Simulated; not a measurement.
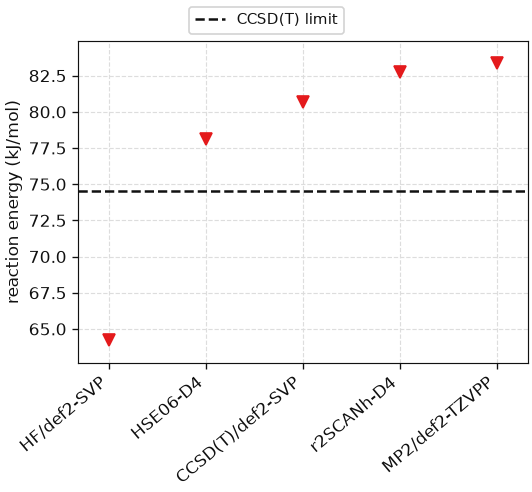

Electronic reaction energy of C₂H₄BClO (ClB1CCO1) + H₂ ([H][H]) → C₂H₅BO (B1CCO1) + HCl (Cl) (SMILES in brackets) at several levels (functionals in def2-TZVPP unless a basis is named), isolated molecules at PBE0-D4 triple-zeta geometries, minima by their frequencies, no zero-point or thermal terms. The line is frozen-core CCSD(T) at the basis limit (MP2 extrapolated from triple and quadruple zeta, plus CCSD(T) less MP2 in a smaller set). The distance of HF/def2-SVP, CCSD(T)/def2-SVP and MP2/def2-TZVPP to the limit includes basis error.

### What range do the values span, the line included?

From 64.2 kJ/mol (HF/def2-SVP) to 83.4 kJ/mol (MP2/def2-TZVPP).

### What do zero-point energy and temperature add?

Zero-point change 9.6 kJ/mol; at 298.15 K and 1 bar the CCSD(T) limit plus thermal terms gives an enthalpy of reaction of 81.8 and a free energy of 74.5 kJ/mol (harmonic PBE0-D4 modes, ideal gas).
